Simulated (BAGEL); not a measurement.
# [BF4]− (SMILES F[B-](F)(F)F) at B3LYP/6-31G(d) (density fitting with qzvpp-jkfit, spherical functions)

Aim: the energy change on altering one bond length of [BF4]− at B3LYP/6-31G* (density fitting with qzvpp-jkfit, spherical functions), from 2 runs. 

The calculation is run with BAGEL 1.2.2.

3 further runs of the same task are left out: 1 that didn't finish, 2 set aside as unsound or not needed.

### Step 1. The structure to begin with

[BF4]−: 5 atoms, total charge -1, spin state singlet. As SMILES, `F[B-](F)(F)F`. The shape is that of a GFN2-xTB optimisation.

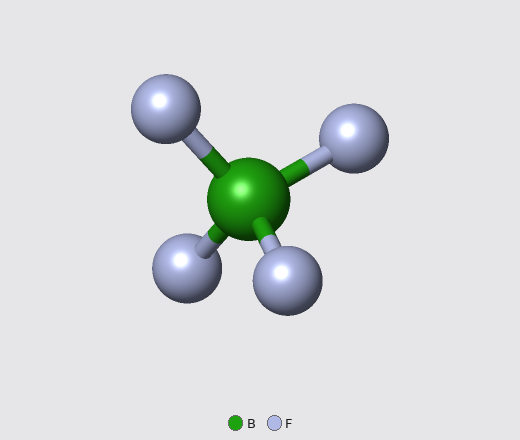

Viewed from a chosen angle; boron green, fluorine light blue.

### Step 2. The energy at B3LYP/6-31G(d) (density fitting with qzvpp-jkfit, spherical functions)

Contents of calc.json:

```json
{ "bagel" : [

{
  "title" : "molecule",
  "basis" : "6-31gs.json",
  "df_basis" : "qzvpp-jkfit",
  "angstrom" : true,
  "geometry" : [
    { "atom" : "B", "xyz" : [    0.000220,   -0.000290,   -0.000010 ] },
    { "atom" : "F", "xyz" : [    0.010510,   -0.018630,    1.389730 ] },
    { "atom" : "F", "xyz" : [    1.306820,    0.011170,   -0.473790 ] },
    { "atom" : "F", "xyz" : [   -0.662480,    1.138520,   -0.442770 ] },
    { "atom" : "F", "xyz" : [   -0.655070,   -1.130770,   -0.473170 ] }
  ]
},
{
  "title" : "ks",
  "xc_func" : "b3lyp",
  "charge" : -1
},
{
  "title" : "print",
  "file" : "orbitals.molden",
  "orbitals" : true
}

]}
```

The basis set 6-31G* is read from a file made from the Basis Set Exchange's data (not shown).

On the command line:

```
$ BAGEL_NUM_THREADS=1 BAGEL calc.json > calc.out
```

Standard output:

```text
* using 1 threads per process

  ===============================================================
  ===============================================================

  *** Geometry ***

  { "atom" : "B", "xyz" : [      0.000416,     -0.000548,     -0.000019 ] },
  { "atom" : "F", "xyz" : [      0.019861,     -0.035206,      2.626209 ] },
  { "atom" : "F", "xyz" : [      2.469532,      0.021108,     -0.895333 ] },
  { "atom" : "F", "xyz" : [     -1.251906,      2.151491,     -0.836714 ] },
  { "atom" : "F", "xyz" : [     -1.237903,     -2.136846,     -0.894162 ] },

  Number of auxiliary basis functions:      383

  Since a DF basis is specified, we compute 2- and 3-index integrals:
    o Being stored without compression. Storage requirement is 0.015 GB

  Number of basis functions:       70
  Number of electrons      :       41

    * METHOD: MOLECULE                             0.13

  *** Kohn-Sham DFT ***

    * Removing 8849 points whose weight is below 1.00e-10
    * Grid points: 65681

  === Nuclear Repulsion ===
   181.8453382141

       - DIIS with orbital gradients will be used.

  === KS iteration (b3lyp / 6-31gs.json) ===
      0       -399.98296137          0.16595335           0.18
      1       -401.80218257          0.19691530           0.18
      2       -411.70928945          0.15475009           0.18
      3       -424.43499855          0.01443690           0.19
      4       -424.47607120          0.00657805           0.18
      5       -424.48986486          0.00291760           0.18
      6       -424.49222178          0.00060854           0.18
      7       -424.49232834          0.00003386           0.18
      8       -424.49232862          0.00001695           0.18
      9       -424.49232871          0.00000046           0.18
     10       -424.49232871          0.00000002           0.18
     11       -424.49232871          0.00000001           0.18
    * SCF iteration converged.

    * Permanent dipole moment:
           (   -0.000530,     0.000992,     0.000065) a.u.

    * METHOD: KS                                   2.45

    * METHOD: PRINT                                0.01

  ===============================================================
```

Run time: 2.7 s. Hardware: 1 thread of Arm Neoverse V1, shared host; peak memory 0.25 GiB.

### Step 3. The distorted shape at the same level

Contents of input.json:

```json
{ "bagel": [

{
  "title": "molecule",
  "basis": "6-31gs.json",
  "df_basis": "qzvpp-jkfit",
  "angstrom": true,
  "geometry": [
    { "atom": "B", "xyz": [       0.199031,      -0.341935,       0.132819 ] },
    { "atom": "F", "xyz": [       0.209321,      -0.360275,       1.522559 ] },
    { "atom": "F", "xyz": [       1.505631,      -0.330475,      -0.340961 ] },
    { "atom": "F", "xyz": [      -0.662480,       1.138520,      -0.442770 ] },
    { "atom": "F", "xyz": [      -0.456259,      -1.472415,      -0.340341 ] }
  ]
},

{ "title": "ks", "xc_func": "b3lyp", "charge": -1 },

{ "title": "print", "file": "orbitals.molden", "orbitals": true }

]}
```

The basis set 6-31G* is read from a file made from the Basis Set Exchange's data (not shown).

On the command line:

```
$ BAGEL_NUM_THREADS=1 BAGEL input.json > input.out
```

Standard output:

```text
* using 1 threads per process

  ===============================================================
  ===============================================================

  *** Geometry ***

  { "atom" : "B", "xyz" : [      0.376114,     -0.646164,      0.250992 ] },
  { "atom" : "F", "xyz" : [      0.395559,     -0.680821,      2.877220 ] },
  { "atom" : "F", "xyz" : [      2.845230,     -0.624507,     -0.644323 ] },
  { "atom" : "F", "xyz" : [     -1.251906,      2.151491,     -0.836714 ] },
  { "atom" : "F", "xyz" : [     -0.862205,     -2.782461,     -0.643151 ] },

  Number of auxiliary basis functions:      383

  Since a DF basis is specified, we compute 2- and 3-index integrals:
    o Being stored without compression. Storage requirement is 0.015 GB

  Number of basis functions:       70
  Number of electrons      :       41

    * METHOD: MOLECULE                             0.13

  *** Kohn-Sham DFT ***

    * Removing 8260 points whose weight is below 1.00e-10
    * Grid points: 66270

  === Nuclear Repulsion ===
   170.2920949672

       - DIIS with orbital gradients will be used.

  === KS iteration (b3lyp / 6-31gs.json) ===
      0       -399.53807528          0.16033900           0.19
      1       -397.50569616          0.19900999           0.18
      2       -410.66835823          0.15203299           0.18
      3       -424.23110143          0.02498521           0.18
      4       -424.37439996          0.01494747           0.19
      5       -424.41676006          0.00978506           0.18
      6       -424.44568447          0.00456824           0.18
      7       -424.45179870          0.00066361           0.18
      8       -424.45193301          0.00025389           0.18
      9       -424.45195344          0.00002285           0.19
     10       -424.45195364          0.00000472           0.19
     11       -424.45195365          0.00000151           0.18
     12       -424.45195365          0.00000011           0.19
     13       -424.45195365          0.00000008           0.19
     14       -424.45195365          0.00000002           0.19
     15       -424.45195365          0.00000001           0.19
    * SCF iteration converged.

    * Permanent dipole moment:
           (   -0.317314,     0.545358,    -0.211628) a.u.

    * METHOD: KS                                   3.23

    * METHOD: PRINT                                0.01

  ===============================================================
```

It took 3.6 s on 1 thread of Arm Neoverse V1, shared host; peak memory 0.25 GiB.

### Step 4. What came out

Level: B3LYP/6-31G* (density fitting with qzvpp-jkfit, spherical functions).

| quantity | value |
| --- | --- |
| first shape: total energy | -424.49233 Eh |
| first shape: HOMO energy | -3.03 eV |
| first shape: LUMO energy | 12.79 eV |
| first shape: HOMO–LUMO gap (to an unbound level, set by the basis) | 15.82 eV |
| distorted shape: total energy | -424.45195 Eh |
| distorted shape: HOMO energy | -2.17 eV |
| distorted shape: LUMO energy | 9.34 eV |
| distorted shape: HOMO–LUMO gap (to an unbound level, set by the basis) | 11.51 eV |
| energy change with the B1–F4 bond stretched from 1.390 to 1.807 Å | 1.099 eV |

**Reading.** With the B1–F4 bond stretched from 1.390 to 1.807 Å the energy rises by 1.10 eV (106 kJ/mol). The first shape isn't relaxed at this level, so the change isn't measured from a minimum.
